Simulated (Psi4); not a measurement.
# [NH3]+ (SMILES [NH3+]), step by step

We compute a structure relaxation (UMP2/6-31G), then the harmonic vibrations, then the energy (UCCSD(T)/def2-TZVP) of [NH3]+. 

The calculation is run with Psi4 1.11.

**1. The molecule**

[NH3]+ has 4 atoms, charge +1, and is taken as a doublet. As SMILES, `[NH3+]`. Geometry: relaxed at GFN2-xTB. The run starts from this shape.

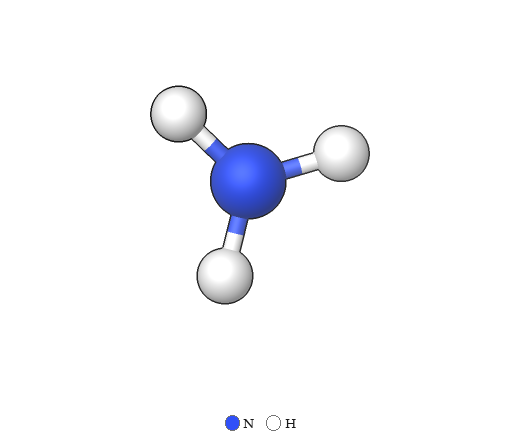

The structure, seen from a chosen angle (nitrogen blue, hydrogen white).

**2. A structure relaxation at UMP2/6-31G (density fitting, density fitting for correlation) (run 1)**

Contents of h3n.xyz:

```xyz
4
H3N
N      0.000140    -0.000820    -0.000330
H      0.510700    -0.238750     0.859300
H     -0.995460    -0.239520    -0.089810
H      0.484620     0.479080    -0.769160
```

Contents of run.py:

```python
import psi4

psi4.set_memory('1600 MB')
psi4.set_num_threads(1)
psi4.core.set_output_file('output.dat', False)

with open('h3n.xyz') as f:
    atoms = ''.join(f.readlines()[2:])
molecule = psi4.geometry('1 2\n' + atoms + '')

options = {'reference': 'uhf', 'geom_maxiter': 60, 'freeze_core': True}
psi4.set_options(options)

e = psi4.optimize('mp2/6-31G', molecule=molecule)
print(f'mp2/6-31G energy: {e:.10f} Eh')
print(molecule.to_string(dtype='xyz', units='Angstrom'))
for k, v in sorted(psi4.core.scalar_variables().items()):
    print(f'{k:45s} {v:18.10f}')
```

Launch:

```sh
python run.py
```

output.dat:

```text
gradient() will perform analytic gradient computation.
    For method 'MP2', SCF Algorithm Type (re)set to DISK_DF.

   => Loading Basis Set <=

    Name: 6-31G
    Role: ORBITAL
    Keyword: BASIS

         ---------------------------------------------------------
                                   SCF
                              UHF Reference
                        1 Threads,   1525 MiB Core
         ---------------------------------------------------------

  ==> Geometry <==

    Molecular point group: c1
    Full point group: C1

    Geometry (in Angstrom), charge = 1, multiplicity = 2:

       Center              X                  Y                   Z               Mass
    ------------   -----------------  -----------------  -----------------  -----------------
         N            0.000033147176    -0.000193555831    -0.000078132629    14.003074004430
         H            0.510593147176    -0.238123555831     0.859551867371     1.007825032230
         H           -0.995566852824    -0.238893555831    -0.089558132629     1.007825032230
         H            0.484513147176     0.479706444169    -0.768908132629     1.007825032230

  Running in c1 symmetry.

  Rotational constants: A =     10.56075  B =     10.55503  C =      5.27896 [cm^-1]
  Rotational constants: A = 316603.36146  B = 316431.81272  C = 158259.12757 [MHz]
  Nuclear repulsion =   11.704920460444230

  Charge       = 1
  Multiplicity = 2
  Electrons    = 9
  Nalpha       = 5
  Nbeta        = 4

  ==> Algorithm <==

  SCF Algorithm Type is DISK_DF.
  DIIS enabled.
  MOM disabled.
  Fractional occupation disabled.
  Guess Type is SAD.
  Energy threshold   = 1.00e-10
  Density threshold  = 1.00e-10
  Integral threshold = 1.00e-12

  ==> Primary Basis <==

  Basis Set: 6-31G
    Blend: 6-31G
    Number of shells: 11
    Number of basis functions: 15
    Number of Cartesian functions: 15
    Spherical Harmonics?: false
    Max angular momentum: 1

   => Loading Basis Set <=

    Name: (6-31G AUX)
    Role: JKFIT
    Keyword: DF_BASIS_SCF

  ==> Integral Setup <==

  ==> DiskDFJK: Density-Fitted J/K Matrices <==

    J tasked:                  Yes
    K tasked:                  Yes
    wK tasked:                  No
    Integrals threads:           1
    Memory [MiB]:             1144
    Algorithm:                Core
    Integral Cache:           SAVE
    Schwarz Cutoff:          1E-12
    Fitting Condition:       1E-10

   => Auxiliary Basis Set <=

  Basis Set: (6-31G AUX)
    Blend: CC-PVDZ-JKFIT
    Number of shells: 51
    Number of basis functions: 156
    Number of Cartesian functions: 156
    Spherical Harmonics?: false
    Max angular momentum: 3

  Minimum eigenvalue in the overlap matrix is 4.9130389200E-02.
  Reciprocal condition number of the overlap matrix is 1.2980244346E-02.
    Using symmetric orthogonalization.

  ==> Pre-Iterations <==

  SCF Guess: Superposition of Atomic Densities via on-the-fly atomic UHF (no occupation information).

   -------------------------
    Irrep   Nso     Nmo
   -------------------------
     A         15      15
   -------------------------
    Total      15      15
   -------------------------

  ==> Iterations <==

                           Total Energy        Delta E     RMS |[F,P]|

   @DF-UHF iter SAD:   -55.64026147666057   -5.56403e+01   0.00000e+00
   @DF-UHF iter   1:   -55.83073651011138   -1.90475e-01   1.31121e-02 DIIS/ADIIS
   @DF-UHF iter   2:   -55.85590592790667   -2.51694e-02   3.97245e-03 DIIS/ADIIS
   @DF-UHF iter   3:   -55.85795796053059   -2.05203e-03   1.56568e-03 DIIS/ADIIS
   @DF-UHF iter   4:   -55.85838221415774   -4.24254e-04   6.85582e-04 DIIS/ADIIS
   @DF-UHF iter   5:   -55.85857117913986   -1.88965e-04   1.50818e-04 DIIS/ADIIS
   @DF-UHF iter   6:   -55.85857995833573   -8.77920e-06   2.74882e-05 DIIS
   @DF-UHF iter   7:   -55.85858020812501   -2.49789e-07   3.88761e-06 DIIS
   @DF-UHF iter   8:   -55.85858021173812   -3.61311e-09   3.68962e-07 DIIS
   @DF-UHF iter   9:   -55.85858021175845   -2.03286e-11   6.63606e-08 DIIS
   @DF-UHF iter  10:   -55.85858021175917   -7.17648e-13   4.95605e-09 DIIS
   @DF-UHF iter  11:   -55.85858021175918   -7.10543e-15   8.10820e-10 DIIS
   @DF-UHF iter  12:   -55.85858021175911    6.39488e-14   2.37644e-10 DIIS
   @DF-UHF iter  13:   -55.85858021175913   -1.42109e-14   4.60106e-11 DIIS
  Energy and wave function converged.

  ==> Post-Iterations <==

   @Spin Contamination Metric:   1.012243068E-02
   @S^2 Expected:                7.500000000E-01
   @S^2 Observed:                7.601224307E-01
   @S   Expected:                5.000000000E-01
   @S   Observed:                5.000000000E-01

    Orbital Energies [Eh]
    ---------------------

    Alpha Occupied:

       1A    -16.011359     2A     -1.588655     3A     -1.061713
       4A     -1.061639     5A     -0.919352

    Alpha Virtual:

       6A     -0.085640     7A      0.012441     8A      0.012460
       9A      0.513684    10A      0.626521    11A      0.626774
      12A      0.707471    13A      0.858073    14A      0.858123
      15A      1.024764

    Beta Occupied:

       1A    -15.973414     2A     -1.451043     3A     -1.029113
       4A     -1.029033

    Beta Virtual:

       5A     -0.237977     6A     -0.066221     7A      0.022113
       8A      0.022131     9A      0.633559    10A      0.633823
      11A      0.687987    12A      0.720272    13A      0.871236
      14A      0.871277    15A      1.072676

    Final Occupation by Irrep:
              A
    DOCC [     4 ]
    SOCC [     1 ]
    NA   [     5 ]
    NB   [     4 ]

  @DF-UHF Final Energy:   -55.85858021175913

   => Energetics <=

[... 1 line left out ...]
    One-Electron Energy =                 -95.0016794197395598
[... 26 lines left out ...]
 Dipole Y            :         -0.0005542            0.0025217            0.0019676
[... 69 lines left out ...]
  LS_THC_WEIGHTS_TOLERANCE      => (empty)
[... 57 lines left out ...]
  RMS_MOGRAD_CONVERGENCE        => (empty)
[... 18 lines left out ...]
	For this energy convergence, default residual convergence is:     3.16e-07
[... 36 lines left out ...]
	DF-MP2 Total Energy (a.u.)         :   -55.94558109402810
[... 95 lines left out ...]
	  Convergence Criteria     1.00e-06 *    3.00e-04 *             o    1.20e-03 *             o~
[... 103 lines left out ...]
   @DF-UHF iter   2:   -55.85876306413356   -1.08419e-05   1.06271e-04 DIIS/ADIIS
[... 3 lines left out ...]
   @DF-UHF iter   6:   -55.85876698836211   -3.13648e-10   2.52939e-07 DIIS
[... 3 lines left out ...]
   @DF-UHF iter  10:   -55.85876698838864    2.84217e-14   1.62709e-10 DIIS
[... 6 lines left out ...]
   @S^2 Expected:                7.500000000E-01
[... 4 lines left out ...]
    Final Occupation by Irrep:
[... 12 lines left out ...]
    Two-Electron Energy =                  27.4575523231056593
[... 26 lines left out ...]
 Dipole Z            :          0.0024737           -0.0116310           -0.0091573
[... 70 lines left out ...]
  MAX_MOGRAD_CONVERGENCE        => (empty)
[... 56 lines left out ...]
  R_CONVERGENCE                 => (empty)
[... 50 lines left out ...]
	DF-SCS-MP2 Total Energy (a.u.)     :   -55.94855839505541
[... 90 lines left out ...]
	                                 ==> Convergence Check <==
[... 77 lines left out ...]
                           Total Energy        Delta E     RMS |[F,P]|
[... 4 lines left out ...]
   @DF-UHF iter   3:   -55.85908412006608   -1.02877e-05   7.70651e-05 DIIS
[... 3 lines left out ...]
   @DF-UHF iter   7:   -55.85908589151545   -5.71205e-11   2.01543e-07 DIIS
[... 3 lines left out ...]
   @DF-UHF iter  11:   -55.85908589153263    1.42109e-14   3.19951e-11 DIIS
[... 6 lines left out ...]
   @S^2 Observed:                7.597699853E-01
[... 10 lines left out ...]
  @DF-UHF Final Energy:   -55.85908589153263
[... 6 lines left out ...]
    Total Energy =                        -55.8590858915326294
[... 67 lines left out ...]
  DIE_IF_NOT_CONVERGED          => (empty)
[... 30 lines left out ...]
  MBIS_D_CONVERGENCE            => (empty)
[... 70 lines left out ...]
	Warning: cc_lambda option is changed to TRUE
[... 35 lines left out ...]
	DF-SOS-MP2 Total Energy (a.u.)     :   -55.94998948558134
[... 91 lines left out ...]
	Measures of convergence in internal coordinates in au.
[... 77 lines left out ...]
   @DF-UHF iter   0:   -55.84764503518116   -5.58476e+01   5.31195e-04
[... 3 lines left out ...]
   @DF-UHF iter   4:   -55.85879016409702   -2.17413e-07   7.31917e-06 DIIS
[... 3 lines left out ...]
   @DF-UHF iter   8:   -55.85879018455473   -5.91172e-12   8.86757e-09 DIIS
[... 3 lines left out ...]
  Energy and wave function converged.
[... 6 lines left out ...]
   @S   Expected:                5.000000000E-01
[... 13 lines left out ...]
    Nuclear Repulsion Energy =             11.7349703400181653
[... 26 lines left out ...]
 Dipole X            :          0.0007868           -0.0036941           -0.0029073
[... 53 lines left out ...]
  E_CONVERGENCE                 => 1e-08           !
[... 51 lines left out ...]
  PCG_CONVERGENCE               => (empty)
[... 40 lines left out ...]
	For this residual convergence, default PCG convergence is:     1.00e-07
[... 35 lines left out ...]
	DF-SCS(N)-MP2 Total Energy (a.u.)  :   -55.88797832441575
[... 95 lines left out ...]
	   Step    Total Energy     Delta E     Max Force     RMS Force      Max Disp      RMS Disp
[... 73 lines left out ...]
   @DF-UHF iter   1:   -55.85878713106622   -2.23754e-04   9.18155e-05 DIIS
[... 3 lines left out ...]
   @DF-UHF iter   5:   -55.85879006659033   -6.89440e-10   3.59688e-07 DIIS
[... 3 lines left out ...]
   @DF-UHF iter   9:   -55.85879006661993    7.10543e-15   1.49871e-10 DIIS
[... 6 lines left out ...]
   @S^2 Expected:                7.500000000E-01
[... 31 lines left out ...]
    Final Occupation by Irrep:
[... 12 lines left out ...]
    Two-Electron Energy =                  27.4572443496147045
[... 26 lines left out ...]
 Dipole Z            :         -0.0000027            0.0000152            0.0000125
[... 70 lines left out ...]
  MAX_MOGRAD_CONVERGENCE        => (empty)
[... 56 lines left out ...]
  R_CONVERGENCE                 => (empty)
[... 15 lines left out ...]
	Warning: cc_lambda option is changed to TRUE
	For this residual convergence, default PCG convergence is:     1.00e-07
	For this energy convergence, default residual convergence is:     3.16e-07

 ==============================================================================
 ==============================================================================
 ==============================================================================

                       DF-MP2

 ==============================================================================
 ==============================================================================
 ==============================================================================

	MO spaces...

	 FC   AOCC   BOCC  AVIR   BVIR   FV
	------------------------------------------
	  1     4     3    10     11     0
	Reading DF integrals from disk ...
	Number of basis functions in the DF-HF basis: 156
	Number of basis functions in the DF-CC basis:  98

	Minimum required memory for amplitudes:      0.04 MB

	Computing DF-MP2 energy using SCF MOs (Canonical DF-MP2)...
	=======================================================================
	Nuclear Repulsion Energy (a.u.)    :    11.73392172180889
	DF-HF Energy (a.u.)                :   -55.85879006662001
	REF Energy (a.u.)                  :   -55.85879006662001
	Alpha-Alpha Contribution (a.u.)    :    -0.01144706795448
	Alpha-Beta Contribution (a.u.)     :    -0.07022084410190
	Beta-Beta Contribution (a.u.)      :    -0.00513860948755
	Scaled_SS Correlation Energy (a.u.):    -0.00552855914734
	Scaled_OS Correlation Energy (a.u.):    -0.08426501292228
	DF-SCS-MP2 Total Energy (a.u.)     :   -55.94858363868963
	DF-SOS-MP2 Total Energy (a.u.)     :   -55.95007716395249
	DF-SCS(N)-MP2 Total Energy (a.u.)  :   -55.88798085891796
	DF-MP2 Correlation Energy (a.u.)   :    -0.08680652154392
	DF-MP2 Total Energy (a.u.)         :   -55.94559658816394
	=======================================================================

	Computing unrelaxed response density matrices...

	Forming independent-pairs...
	Number of alpha independent-pairs: 50
	Number of beta independent-pairs : 44
	Computing the generalized Fock matrix (GFM)...
	Computing the orbital gradient...
	Forming effective orbital gradient...
	Solving orbital Z-vector equations...

	            PCG Solver
	   ------------------------------
	Iter     RMS Z Vector        RMS Residual
	----    ---------------    ---------------
	  1         8.35e-04         8.62e-04
	  2         3.72e-04         3.22e-04
	  3         1.85e-04         3.77e-05
	  4         2.21e-05         5.09e-06
	  5         2.07e-06         4.98e-07
	  6         1.66e-07         6.30e-08
	  7         1.19e-08         1.20e-08

	Computing the relaxed PDMs and GFM...

	total time  =          0 seconds =       0.00 minutes

	Forming Gamma^tilde...
	Backtransforming OPDM, TPDM, and GFM to the AO basis...

	total time  =          1 seconds =       0.02 minutes
    Molecular point group: c1
    Full point group: C1

    Geometry (in Bohr), charge = 1, multiplicity = 2:

       Center              X                  Y                   Z
    ------------   -----------------  -----------------  -----------------
         N           -0.000000013534    -0.000006958032    -0.000002208558
         H            0.962571099766    -0.450632958262     1.619720328458
         H           -1.876200766878    -0.451993024298    -0.169352933716
         H            0.913629855164     0.902722659890    -1.450336708266

  -Total gradient:
     Atom            X                  Y                   Z
    ------   -----------------  -----------------  -----------------
       1       -0.000002407731    -0.000004407471    -0.000000481340
       2        0.000003090383     0.000000990601     0.000002679430
       3       -0.000003093500     0.000000678651    -0.000000524051
       4        0.000002410848     0.000002738218    -0.000001674040

    			-----------------------------------------

    			 OPTKING 3.0: for geometry optimizations

    			        with contributions from

    			-----------------------------------------

	                            ===> Fragment 1 <==

	 Z (Atomic Numbers)          Masses                          Geom
	       7.000000            14.003074         -0.00000001 -0.00000696 -0.00000221
	       1.000000             1.007825          0.96257110 -0.45063296  1.61972033
	       1.000000             1.007825         -1.87620077 -0.45199302 -0.16935293
	       1.000000             1.007825          0.91362986  0.90272266 -1.45033671

	 - Coordinate -           - BOHR/RAD -       - ANG/DEG -
	 R(1,2)           =         1.937294           1.025172
	 R(1,3)           =         1.937292           1.025171
	 R(1,4)           =         1.937295           1.025172
[... 5 lines of this table left out ...]
	 O(4,1,2,3)       =        -0.000061          -0.003509

	        --- Internal Coordinate Step in ANG or DEG, aJ/ANG or AJ/DEG ---
	-------------------------------------------------------------------------------
	           Coordinate      Previous         Force          Change          New
	           ----------      --------        ------          ------        ------
	               R(1,2)       1.02517       -0.00003       -0.00000       1.02517
	               R(1,3)       1.02517       -0.00002       -0.00000       1.02517
	               R(1,4)       1.02517       -0.00003       -0.00000       1.02517
[... 5 lines of this table left out ...]
	           O(4,1,2,3)      -0.00351        0.00000        0.00351      -0.00000
	-------------------------------------------------------------------------------

	                                 ==> Convergence Check <==

	Measures of convergence in internal coordinates in au.

	Criteria marked as inactive (o), active & met (*), and active & unmet ( ).

	----------------------------------------------------------------------------------------------
	   Step    Total Energy     Delta E     Max Force     RMS Force      Max Disp      RMS Disp
	----------------------------------------------------------------------------------------------
	  Convergence Criteria     1.00e-06 *    3.00e-04 *             o    1.20e-03 *             o
	----------------------------------------------------------------------------------------------
	     5     -55.94559659   -6.48e-06      3.67e-06 *    2.19e-06 o    6.12e-05 *    3.61e-05 o  ~
	----------------------------------------------------------------------------------------------

Next Geometry in Ang
	Fragment 1 (Ang)

	    N  -0.0000009902   0.0000114250   0.0000040977
	    H   0.5093659825  -0.2384703823   0.8571156219
	    H  -0.9928350390  -0.2391883420  -0.0896173199
	    H   0.4834701390   0.4776947768  -0.7674873298

    Final optimized geometry and variables:
    Molecular point group: c1
    Full point group: C1

    Geometry (in Angstrom), charge = 1, multiplicity = 2:

    N           -0.000000007162    -0.000003682032    -0.000001168718
    H            0.509370689646    -0.238464691889     0.857119085479
    H           -0.992842688473    -0.239184407840    -0.089617713082
    H            0.483472098341     0.477700259169    -0.767485133813

[set-up sections that repeat, and orbital energies of the middle runs, are left out above]
```

Run time: 8.1 s. Hardware: 1 thread of AMD EPYC 7B13 (Zen 3), shared host; peak memory 0.62 GiB.

Steps, from the record of the run:

```csv
step,energy from the first frame kept (eV),largest force (eV/Å)
0,0.0000,0.1097
1,0.0003,0.1092
2,0.0017,0.2194
3,-0.0002,0.0548
4,-0.0004,0.0003
```

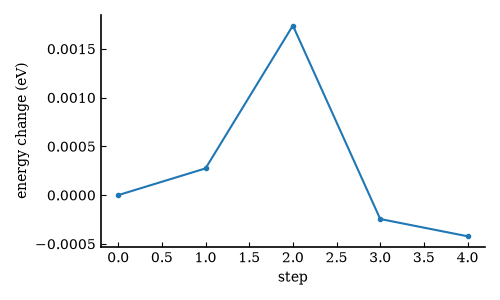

Energy along the run.

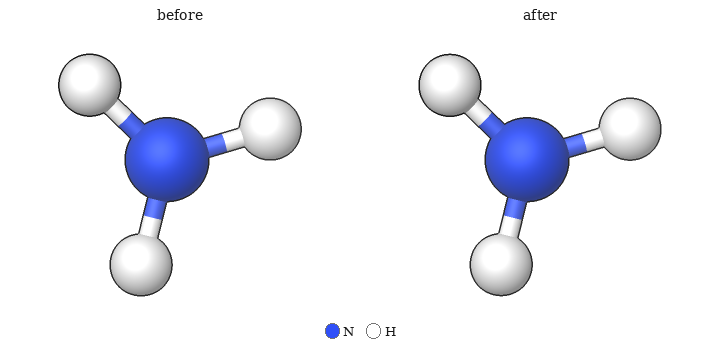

Before and after, at one scale.

After the run. Bond lengths: N1–H2 1.025 Å, N1–H3 1.025 Å, N1–H4 1.025 Å. Angles: H2–N1–H3 120.0°, H2–N1–H4 120.0°, H3–N1–H4 120.0°.

(Continued in part 2 of 2.)
